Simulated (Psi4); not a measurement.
# AuF (SMILES [F][Au]) at CCSD/def2-TZVPD (core potential)

What is the energy difference between two shapes of AuF at CCSD/def2-TZVPD (core potential)? The job is set up through a Python script.

Program for the calculation: Psi4 1.11.

2 further runs of the same task are left out: 2 set aside as unsound or not needed.

## Step 1: The molecule

AuF has 2 atoms, charge 0, and is taken as a singlet. SMILES: `[F][Au]`. Geometry: relaxed at PBE0-D4/def2-TZVP.

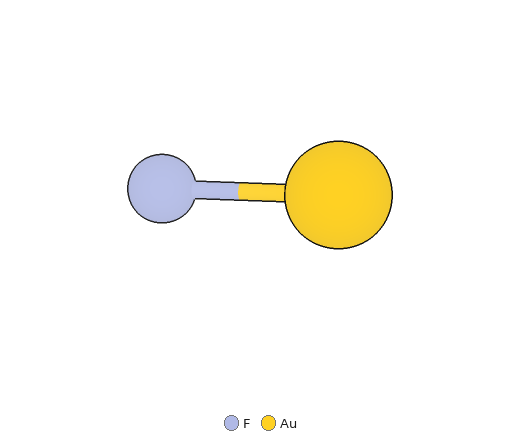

Viewed from a chosen angle; fluorine light blue, gold amber.

## Step 2: A single-point energy at CCSD/def2-TZVPD (core potential)

File auf.xyz:

```xyz
2
AuF
F      0.839700    -0.327100     0.415300
Au    -0.810300     0.267000    -0.411300
```

File job.py:

```python
import psi4

psi4.set_memory('1600 MB')
psi4.set_num_threads(1)
psi4.set_output_file('auf.out', False)

with open('auf.xyz') as f:
    atoms = ''.join(f.readlines()[2:])
mol = psi4.geometry('0 1\n' + atoms + '')

psi4.set_options(dict(basis='def2-TZVPD', scf_type='pk', num_frozen_docc=1))

E, wfn = psi4.energy("ccsd", return_wfn=True)
print('E =', round(E, 9))
```

On the command line:

```sh
python job.py
```

auf.out:

```text
[...]
    !!!  WARNING: ECP capability is in beta. Please check occupations closely.  !!!
[...]
  Running in c2v symmetry.
[...]
  Nuclear repulsion =   46.674225362259456
[...]
  Multiplicity = 1
[...]
  Nalpha       = 14
  Nbeta        = 14
[...]
    Number of basis functions: 83
[...]
   @RHF iter   1:  -234.11671975893401   -6.07323e-01   1.13718e-02 ADIIS/DIIS
[...]
   @RHF iter  14:  -234.23962733768141   -3.04112e-12   7.70959e-09 DIIS
[...]
    Orbital Energies [Eh]
    ---------------------
    Doubly Occupied:
       1A1   -26.178103     2A1    -4.740981     3A1    -2.785307
       1B2    -2.776025     1B1    -2.776025     4A1    -1.437010
       5A1    -0.595884     2B1    -0.572986     2B2    -0.572986
       1A2    -0.498078     6A1    -0.498078     3B1    -0.465853
       3B2    -0.465853     7A1    -0.419067
[...]
  @RHF Final Energy:  -234.23962733768141
   => Energetics <=
    Nuclear Repulsion Energy =             46.6742253622594561
    One-Electron Energy =                -472.2632322399392706
    Two-Electron Energy =                 191.3493795399984094
    Total Energy =                       -234.2396273376814122
[...]
 Multipole Moments:
 ------------------------------------------------------------------------------------
     Multipole            Electronic (a.u.)      Nuclear  (a.u.)        Total (a.u.)
 ------------------------------------------------------------------------------------
 L = 1.  Multiply by 2.5417464519 to convert [e a0] to [Debye]
 Dipole X            :          0.0000000            0.0000000            0.0000000
 Dipole Y            :          0.0000000           -0.0000000           -0.0000000
 Dipole Z            :        -26.1909356           23.9489872           -2.2419484
 Magnitude           :                                                    2.2419484
[...]
      * MP2 total energy                      = -234.911331375413511
[...]
      * CCSD total energy                     = -234.883288176722118
```

The script printed:

```text
E = -234.883288177
```

Wall time 6.3 s (1 thread of AMD EPYC 9R45 (Zen 5), shared host); peak memory 0.28 GiB.

## Step 3: The distorted shape at the same level

File auf.xyz:

```xyz
2
AuF
F      0.724464    -0.330996     0.732669
Au    -0.777645     0.204075    -0.349263
```

File job.py:

```python
import psi4

psi4.set_memory('1600 MB')
psi4.set_num_threads(1)
psi4.core.set_output_file('auf.out', False)

with open('auf.xyz') as f:
    atoms = ''.join(f.readlines()[2:])
mol = psi4.geometry('0 1\n' + atoms + '')

psi4.set_options({
    'basis': 'def2-TZVPD',
    'scf_type': 'pk',
    'num_frozen_docc': 1,
})

E, wfn = psi4.energy('ccsd', molecule=mol, return_wfn=True)
print(f'ccsd energy: {E:.10f} Eh')
```

On the command line:

```sh
python job.py
```

auf.out:

```text
[...]
    !!!  WARNING: ECP capability is in beta. Please check occupations closely.  !!!
[...]
  Running in c2v symmetry.
[...]
  Nuclear repulsion =   46.959398977361509
[...]
  Multiplicity = 1
[...]
  Nalpha       = 14
  Nbeta        = 14
[...]
    Number of basis functions: 83
[...]
   @RHF iter   1:  -234.11555133964782   -5.96324e-01   1.13768e-02 DIIS/ADIIS
[...]
   @RHF iter  14:  -234.23921270601610   -2.16005e-12   7.00705e-09 DIIS
[...]
    Orbital Energies [Eh]
    ---------------------
    Doubly Occupied:
       1A1   -26.179971     2A1    -4.740942     3A1    -2.785499
       1B1    -2.775694     1B2    -2.775694     4A1    -1.439992
       5A1    -0.598952     2B2    -0.575822     2B1    -0.575822
       1A2    -0.497546     6A1    -0.497546     3B2    -0.465356
       3B1    -0.465356     7A1    -0.417870
[...]
  @RHF Final Energy:  -234.23921270601610
   => Energetics <=
    Nuclear Repulsion Energy =             46.9593989773615093
    One-Electron Energy =                -472.8130965511231807
    Two-Electron Energy =                 191.6144848677455741
    Total Energy =                       -234.2392127060161044
[...]
 Multipole Moments:
 ------------------------------------------------------------------------------------
     Multipole            Electronic (a.u.)      Nuclear  (a.u.)        Total (a.u.)
 ------------------------------------------------------------------------------------
 L = 1.  Multiply by 2.5417464519 to convert [e a0] to [Debye]
 Dipole X            :          0.0000000            0.0000000            0.0000000
 Dipole Y            :          0.0000000            0.0000000            0.0000000
 Dipole Z            :        -26.0193928           23.8035505           -2.2158423
 Magnitude           :                                                    2.2158423
[...]
      * MP2 total energy                      = -234.911492919848229
[...]
      * CCSD total energy                     = -234.883270522609905
```

On the terminal:

```text
ccsd energy: -234.8832705226 Eh
```

It took 6.3 s on 1 thread of AMD EPYC 9R45 (Zen 5), shared host; peak memory 0.28 GiB.

## Step 4: Summary of results

At CCSD/def2-TZVPD (core potential), 1 core orbital frozen:

| quantity | value |
| --- | --- |
| first shape: total energy | -234.88329 Eh |
| first shape: HOMO energy (Hartree–Fock orbitals) | -11.40 eV |
| first shape: LUMO energy (Hartree–Fock orbitals) | -0.69 eV |
| first shape: HOMO–LUMO gap (Hartree–Fock orbitals) | 10.72 eV |
| first shape: correlation energy (1 core orbital frozen) | -643.7 mEh |
| first shape: T1 diagnostic | 0.035 |
| distorted shape: total energy | -234.88327 Eh |
| distorted shape: HOMO energy (Hartree–Fock orbitals) | -11.37 eV |
| distorted shape: LUMO energy (Hartree–Fock orbitals) | -0.66 eV |
| distorted shape: HOMO–LUMO gap (Hartree–Fock orbitals) | 10.71 eV |
| distorted shape: correlation energy (1 core orbital frozen) | -644.1 mEh |
| distorted shape: T1 diagnostic | 0.035 |
| energy change with the atoms displaced | 0.000 eV |

In words: With the atoms displaced the energy rises by 0.00 eV (0.0 kJ/mol). The first shape isn't relaxed at this level, so the change isn't measured from a minimum.
